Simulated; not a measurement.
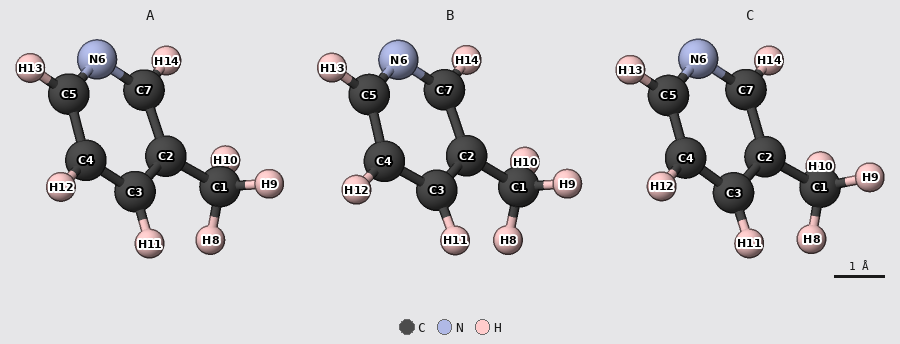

3 geometries from one relaxation of C6H7N (coarse preliminary run), in shuffled order. The picture is a ball-and-stick view, seen from a free direction.

The start comes from a force field.

Computed with an electronic-structure code, RKS PBE-D4/def2-SVP. (force threshold 0.03 eV/Å; at most 200 steps)

### Put them in the order of the run, from the start to the converged end.

C, B, A. They are steps 0, 2, 6, at +13.6 kcal/mol, +1.39 kcal/mol relative to the last. The atom that moves furthest after the best rigid fit is H10 (0.16 Å). Largest moves by element: H 0.16 Å, C 0.08 Å, N 0.03 Å. Some distances before and after: C4–C5 1.323 → 1.404 Å, C1–H10 1.035 → 1.108 Å, C1–H8 1.058 → 1.109 Å, C1–C2 1.545 → 1.506 Å. Bond angles that change, for instance: C3–C4–H12 115.0° → 121.0°, C3–C4–C5 124.5° → 118.5°, C4–C3–H11 125.9° → 120.4°. Over 6 geometry steps the energy falls by 13.6 kcal/mol. Largest force component: 5.3 eV/Å at the start, 0.017 eV/Å at the end. The run took about 40 core-seconds on a shared host.

Hardware: 2 threads of AMD EPYC 7R13. The machine was shared, and the program was a development build.
